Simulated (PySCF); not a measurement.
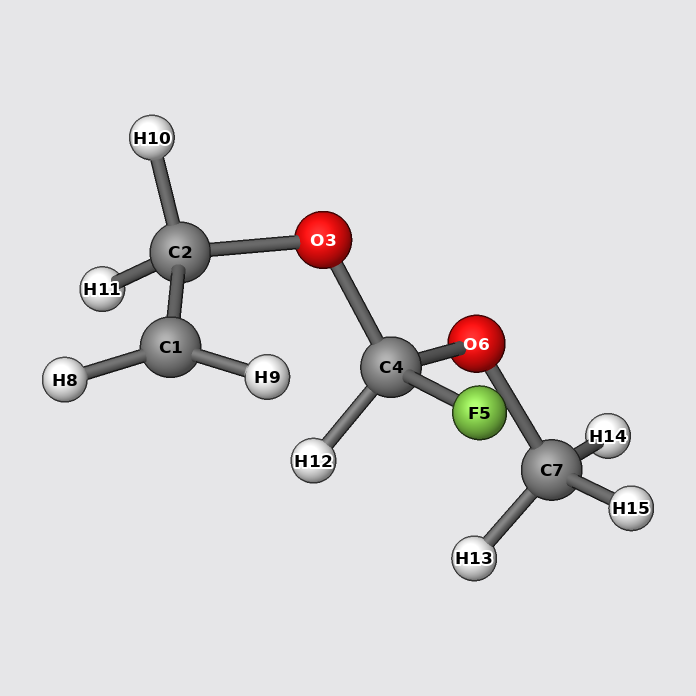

The questions are on Mulliken spin populations. State: neutral, doublet. The geometry was computed by an optimisation with GFN2-xTB. No frequency run is at hand to confirm it as a minimum. Level of theory: UKS B3LYP, pcH-1 on C F H O, non-relativistic (PySCF 2.14.0).

Which atom carries the largest spin population?

Answer. C1 (1.07 e).

Which atom has the lowest spin population?

Answer. C2 (−0.08 e); a negative value comes from spin polarisation.

List the Mulliken spin populations.

| atom | value (e) |
| --- | --- |
| C1 | 1.07 |
| C2 | −0.08 |
| O3 | 0.00 |
| C4 | 0.00 |
| F5 | 0.00 |
| O6 | 0.00 |
| C7 | 0.00 |
| H8 | −0.04 |
| H9 | −0.04 |
| H10 | 0.06 |
| H11 | 0.04 |
| H12 | 0.00 |
| H13 | 0.00 |
| H14 | 0.00 |
| H15 | 0.00 |

Mulliken values depend strongly on the basis set.

The PySCF run behind this (15 atoms in its input) needed 77 s on one thread of Arm Neoverse N1, with a peak memory of 1 GiB. The host was shared with other jobs.
